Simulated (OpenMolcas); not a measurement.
## C$_{7}$H$_{14}$O: excited-state calculation (part 1 of 3)

System: C$_{7}$H$_{14}$O (4-heptanone), SMILES CCCC(=O)CCC.
Method: CASSCF/ANO-RCC-VDZ, DKH2 (OpenMolcas 26.06).

The geometry comes from this level: GFN2-xTB.

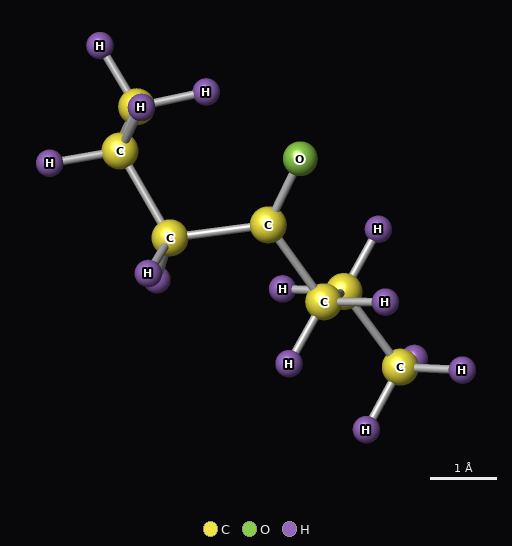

Fig. 1: The structure (ball-and-stick view, seen at an oblique angle). Bond lengths as drawn: C–C 1.51 to 1.53 Å, C–H 1.09 Å and C–O 1.20 Å.

Results in brief

- outcome: converged
- total energy: −348.236686 hartree
- CASSCF energy: −348.236686 hartree
- basis functions: 100
- hardware: 1 thread of Arm Neoverse V2, 24 GiB of memory available, shared host
- wall time: 16 s
- peak memory: 0.084 GiB

The record of the run, not the program, notes: an active orbital turned away from the chosen space.

The input
```
>>> EXPORT MOLCAS_PRINT=2

&GATEWAY
  COORD=struct.xyz
  BASIS=ANO-RCC-VDZ
  GROUP=NoSym
  RICD

&SEWARD

&RASSCF
  FILEORB=$CurrDir/step1.ScfOrb
  SPIN=1
  NACTEL=8 0 0
  INACTIVE=28
  RAS2=8
  CIROOT=3 3 1
  ORBLISTING=Nothing
  ORBAPPEAR=Compact
```

File struct.xyz
```
22

C      0.202820     0.486710    -3.201560
C      0.218780    -0.048940    -1.775890
C     -1.132180     0.167570    -1.080860
C     -1.065120    -0.388640     0.325390
O     -1.384100    -1.521120     0.584350
C     -0.561170     0.588080     1.367540
C      0.057700    -0.107370     2.578780
C      1.401190    -0.736950     2.231940
H     -0.565070    -0.011700    -3.788450
H      1.164490     0.317530    -3.680080
H     -0.000820     1.555500    -3.207470
H      0.442190    -1.117340    -1.787090
H      1.006740     0.450890    -1.208240
H     -1.905810    -0.363260    -1.637860
H     -1.368050     1.232510    -1.058240
H     -1.431660     1.173440     1.680370
H      0.151640     1.277850     0.912450
H      0.188250     0.616870     3.385630
H     -0.627480    -0.883920     2.922360
H      1.833590    -1.216740     3.106340
H      1.274310    -1.488390     1.456560
H      2.099790     0.017400     1.874020
```

Run as:
```bash
export MOLCAS_MEM=1860
pymolcas step2.input > step2.log
```

What the program printed
```
--- Start Module: gateway ---

                                              &GATEWAY

                       available to each process: 1.9 GB of memory, 1 thread

++    Symmetry information:
      ---------------------

                    Character Table for C1

                             E
                    a        1  x, y, xy, Rz, z, xz, Ry, yz, Rx, I
--

++    Basis set information:
      ----------------------

      Basis set label: C.ANO-RCC...3S2P.

      Electronic valence basis set:
      ------------------
      Associated Effective Charge   6.000000 au
      Associated Actual Charge      6.000000 au
      Nuclear Model: Point charge

      Shell  nPrim  nBasis  Cartesian Spherical Contaminant
         s      14       3        X
         p       9       2        X

      Basis set label: O.ANO-RCC...3S2P.

      Electronic valence basis set:
      ------------------
      Associated Effective Charge   8.000000 au
      Associated Actual Charge      8.000000 au
      Nuclear Model: Point charge

      Shell  nPrim  nBasis  Cartesian Spherical Contaminant
         s      14       3        X
         p       9       2        X

      Basis set label: C.ANO-RCC...3S2P.

      Electronic valence basis set:
      ------------------
      Associated Effective Charge   6.000000 au
      Associated Actual Charge      6.000000 au
      Nuclear Model: Point charge

      Shell  nPrim  nBasis  Cartesian Spherical Contaminant
         s      14       3        X
         p       9       2        X

      Basis set label: H.ANO-RCC...2S.

      Electronic valence basis set:
      ------------------
      Associated Effective Charge   1.000000 au
      Associated Actual Charge      1.000000 au
      Nuclear Model: Point charge

      Shell  nPrim  nBasis  Cartesian Spherical Contaminant
         s       8       2        X
--

++    Molecular structure info:
      -------------------------

                    ************************************************
                    **** Cartesian Coordinates / bohr, angstrom ****
                    ************************************************

     Center  Label                x              y              z                     x              y              z
        1      C1               0.383274       0.919749      -6.050072              0.202820       0.486710      -3.201560
        2      C2               0.413434      -0.092483      -3.355946              0.218780      -0.048940      -1.775890
        3      C3              -2.139510       0.316661      -2.042529             -1.132180       0.167570      -1.080860
        4      C4              -2.012785      -0.734423       0.614898             -1.065120      -0.388640       0.325390
        5      O5              -2.615570      -2.874500       1.104261             -1.384100      -1.521120       0.584350
        6      C6              -1.060458       1.111310       2.584276             -0.561170       0.588080       1.367540
        7      C7               0.109037      -0.202900       4.873188              0.057700      -0.107370       2.578780
        8      C8               2.647865      -1.392634       4.217755              1.401190      -0.736950       2.231940
        9      H9              -1.067828      -0.022110      -7.159133             -0.565070      -0.011700      -3.788450
       10      H10              2.200567       0.600045      -6.954343              1.164490       0.317530      -3.680080
       11      H11             -0.001550       2.939469      -6.061240             -0.000820       1.555500      -3.207470
       12      H12              0.835618      -2.111467      -3.377111              0.442190      -1.117340      -1.787090
       13      H13              1.902463       0.852059      -2.283243              1.006740       0.450890      -1.208240
       14      H14             -3.601459      -0.686462      -3.095107             -1.905810      -0.363260      -1.637860
       15      H15             -2.585240       2.329106      -1.999784             -1.368050       1.232510      -1.058240
       16      H16             -2.705445       2.217480       3.175439             -1.431660       1.173440       1.680370
       17      H17              0.286558       2.414787       1.724281              0.151640       1.277850       0.912450
       18      H18              0.355741       1.165715       6.397913              0.188250       0.616870       3.385630
       19      H19             -1.185765      -1.670367       5.522460             -0.627480      -0.883920       2.922360
       20      H20              3.464983      -2.299305       5.870132              1.833590      -1.216740       3.106340
       21      H21              2.408097      -2.812649       2.752499              1.274310      -1.488390       1.456560
       22      H22              3.968028       0.032881       3.541385              2.099790       0.017400       1.874020

                    *************************************************
                    **** InterNuclear Distances / bohr, angstrom ****
                    *************************************************

     Atom centers         bohr        angstrom
   20 H20       8 C8      2.054284        1.087080
   21 H21       8 C8      2.054485        1.087187
   10 H10       1 C1      2.054865        1.087388
    9 H9        1 C1      2.054948        1.087432
   11 H11       1 C1      2.056085        1.088033
   22 H22       8 C8      2.057280        1.088666
   15 H15       3 C3      2.061659        1.090983
   14 H14       3 C3      2.061909        1.091115
   19 H19       7 C7
   17 H17       6 C6      2.062303        1.091324
   12 H12       2 C2      2.062761        1.091566
   18 H18       7 C7      2.063676        1.092050
   13 H13       2 C2      2.063991        1.092217
   16 H16       6 C6      2.068591        1.094651
    5 O5        4 C4      2.276567        1.204707
    4 C4        3 C3      2.860552        1.513739
    6 C6        4 C4      2.862186        1.514604
    2 C2        1 C1      2.878166        1.523060
    8 C8        7 C7      2.879359        1.523691
    7 C7        6 C6      2.886864        1.527663
    3 C3        2 C2      2.899998        1.534613
   17 H17      16 H16     3.331197        1.762794
   21 H21      20 H20     3.331691        1.763055
   10 H10       9 H9      3.333380        1.763948
   11 H11       9 H9      3.333657        1.764095
   22 H22      20 H20     3.333949        1.764250
   13 H13      12 H12     3.334245        1.764406
   11 H11      10 H10     3.334645        1.764618
   22 H22      21 H21     3.339576        1.767228
   19 H19      18 H18     3.344551        1.769860
   15 H15      14 H14     3.365425        1.780906
   16 H16       4 C4      3.968612        2.100099
   14 H14       4 C4      4.036127        2.135826
   19 H19       6 C6      4.048006        2.142113
   17 H17       4 C4      4.054039        2.145305
   19 H19       8 C8      4.059078        2.147972
   13 H13       1 C1      4.062206        2.149627
   12 H12       3 C3      4.065501        2.151371
   12 H12       1 C1      4.066645        2.151976
   14 H14       2 C2      4.066966        2.152146
   15 H15       4 C4      4.068105        2.152748
   18 H18       8 C8      4.068424        2.152917
   18 H18       6 C6      4.068465        2.152939
   21 H21       7 C7      4.073547        2.155628
   10 H10       2 C2      4.076997        2.157454
   20 H20       7 C7      4.080586        2.159353
   16 H16       7 C7      4.081899        2.160048
    9 H9        2 C2      4.082073        2.160140
   13 H13       3 C3      4.084377        2.161359
   11 H11       2 C2      4.084552        2.161452
   15 H15       2 C2      4.085990        2.162213
   22 H22       7 C7      4.089145        2.163882
   17 H17       7 C7      4.098709        2.168943
    5 O5        3 C3      4.506932        2.384966
    6 C6        5 O5      4.527196        2.395689
   18 H18      16 H16     4.567429        2.416980
   17 H17      13 H13     4.594944        2.431540
   14 H14      12 H12     4.668813        2.470630
   21 H21      19 H19     4.679032        2.476037
   20 H20      18 H18     4.685329        2.479369
   13 H13      10 H10     4.687383        2.480456
   12 H12      10 H10     4.691692        2.482736
    4 C4        2 C2      4.697470        2.485794
   17 H17      15 H15     4.703533        2.489002
   20 H20      19 H19     4.705943        2.490278
   13 H13      11 H11     4.717606        2.496450
   12 H12       9 H9      4.721463        2.498490
   15 H15      13 H13     4.733022        2.504607
   22 H22      18 H18     4.742540        2.509644
   22 H22      17 H17     4.746426        2.511701
    8 C8        6 C6      4.763365        2.520664
    3 C3        1 C1      4.773735        2.526152
    7 C7        4 C4      4.787241        2.533299
   19 H19      16 H16     4.788871        2.534162
   19 H19       5 O5      4.797370        2.538659
    6 C6        3 C3      4.816965        2.549028
   14 H14       9 H9      4.834973        2.558557
   14 H14       5 O5      4.836753        2.559500
   18 H18      17 H17     4.838162        2.560245
   15 H15      11 H11     4.852157        2.567651
   17 H17       3 C3      4.947403        2.618053
   15 H15       6 C6      4.982127        2.636428
   19 H19       4 C4      5.064002        2.679755
   12 H12       4 C4      5.093700        2.695470
   13 H13       4 C4      5.123018        2.710984
   17 H17       8 C8      5.127342        2.713273
   16 H16      15 H15     5.177822        2.739985
   14 H14       1 C1      5.214387        2.759335
   15 H15       1 C1      5.215668        2.760013
   22 H22       6 C6      5.231131        2.768195
    9 H9        3 C3      5.238597        2.772146
   21 H21       6 C6      5.239907        2.772840
   11 H11       3 C3      5.253573        2.780071
   21 H21       5 O5      5.287508        2.798029
   21 H21       4 C4      5.332219        2.821689
    7 C7        5 O5      5.363370        2.838173
   16 H16       5 O5      5.497829        2.909326
   16 H16       3 C3      5.582167        2.953956
   17 H17       2 C2      5.666674        2.998675
--

            Nuclear Potential Energy            386.25778837 au

--- Stop Module: gateway /rc=_RC_ALL_IS_WELL_ ---

--- Start Module: seward ---

                                              &SEWARD

                       available to each process: 1.9 GB of memory, 1 thread

               SEWARD will generate:
                  Multipole Moment integrals up to order  2
                  Kinetic Energy integrals
                  Nuclear Attraction integrals (point charge)
                  One-Electron Hamiltonian integrals
                  Velocity integrals
                  Relativistic Douglas-Kroll-Hess integrals:
                    - Parametrization         : EXP
                    - DKH order of Hamiltonian: 2
                    - DKH order of Properties : 0
                         - multipole moment operators
                         - electric potential operators
                         - contact operators
                  Orbital angular momentum around ( -0.5034  -0.3848   0.2261 )
                  Velocity quadrupole around ( -0.5034  -0.3848   0.2261 )
                  Atomic mean-field integrals
                  RI decomposed two-electron repulsion integrals stored Cholesky style
                   - acCD auxiliary basis
                   - CD Threshold:   1.00E-04

                   Integrals are discarded if absolute value <: 1.00E-14
                   Integral cutoff threshold is set to       <: 1.00E-16

            Nuclear Potential Energy            386.25778837 au

      Basis set specifications :
      Symmetry species         a
      Basis functions          100

--- Stop Module: seward /rc=_RC_ALL_IS_WELL_ ---
--- Module seward spent 2 seconds ---

--- Start Module: rasscf ---

                                              &RASSCF

                       available to each process: 1.9 GB of memory, 1 thread

      Header of the ONEINT file:
      --------------------------

      OrdInt status: non-squared

      Cartesian coordinates in angstrom:
      -----------------------------------------------------
      No.  Label        X            Y            Z
      -----------------------------------------------------
       1   C1         0.20282000   0.48671000  -3.20156000
       2   C2         0.21878000  -0.04894000  -1.77589000
       3   C3        -1.13218000   0.16757000  -1.08086000
       4   C4        -1.06512000  -0.38864000   0.32539000
       5   O5        -1.38410000  -1.52112000   0.58435000
       6   C6        -0.56117000   0.58808000   1.36754000
       7   C7         0.05770000  -0.10737000   2.57878000
       8   C8         1.40119000  -0.73695000   2.23194000
       9   H9        -0.56507000  -0.01170000  -3.78845000
      10   H10        1.16449000   0.31753000  -3.68008000
      11   H11       -0.00082000   1.55550000  -3.20747000
      12   H12        0.44219000  -1.11734000  -1.78709000
      13   H13        1.00674000   0.45089000  -1.20824000
      14   H14       -1.90581000  -0.36326000  -1.63786000
      15   H15       -1.36805000   1.23251000  -1.05824000
      16   H16       -1.43166000   1.17344000   1.68037000
      17   H17        0.15164000   1.27785000   0.91245000
      18   H18        0.18825000   0.61687000   3.38563000
      19   H19       -0.62748000  -0.88392000   2.92236000
      20   H20        1.83359000  -1.21674000   3.10634000
      21   H21        1.27431000  -1.48839000   1.45656000
      22   H22        2.09979000   0.01740000   1.87402000
      -----------------------------------------------------
      Nuclear repulsion energy =  386.25778837

++    Wave function specifications:
      -----------------------------

      Number of closed shell electrons          56
      Number of electrons in active shells       8
      Max number of holes in RAS1 space          0
      Max nr of electrons in RAS3 space          0
      Number of inactive orbitals               28
      Number of active orbitals                  8
      Number of secondary orbitals              64
      Spin quantum number                      0.0
      State symmetry                             1
--

++    Orbital specifications:
      -----------------------

      Symmetry species                           1
                                                 a
      Frozen orbitals                            0
      Inactive orbitals                         28
      Active orbitals                            8
      RAS1 orbitals                              0
      RAS2 orbitals                              8
      RAS3 orbitals                              0
      Secondary orbitals                        64
      Deleted orbitals                           0
      Number of basis functions                100
--

++    CI expansion specifications:
      ----------------------------

      Number of CSFs                          1764
      Number of spin combinations             2485
      Number of determinants                  4900
      Number of root(s) required                 3
      Root chosen for geometry opt.              3
      CI roots used                              1     2     3
      weights                                0.333 0.333 0.333
      highest root included in the CI            3
      max. size of the explicit Hamiltonian    200
--

++    Optimization specifications:
      ----------------------------

      RASSCF algorithm: LK RI/DF
      Maximum number of macro iterations       200
      Maximum number of SX iterations          100
      Threshold for RASSCF energy            1.000E-08
      Threshold for max MO rotation          1.000E-01
      Threshold for max BLB element          1.000E-04
      Level shift parameter                  5.000E-01
      Make Quasi-Newton update
--

      The MO-coefficients are taken from the file:
      step1.ScfOrb
      Title: SCF orbitals

      Total molecular charge    0.00

      ************************************************************************************************************************
      *                                            Wave function control section                                             *
      ************************************************************************************************************************

                                         RASSCF iterations: Energy and convergence statistics
                                         ----------------------------------------------------
```
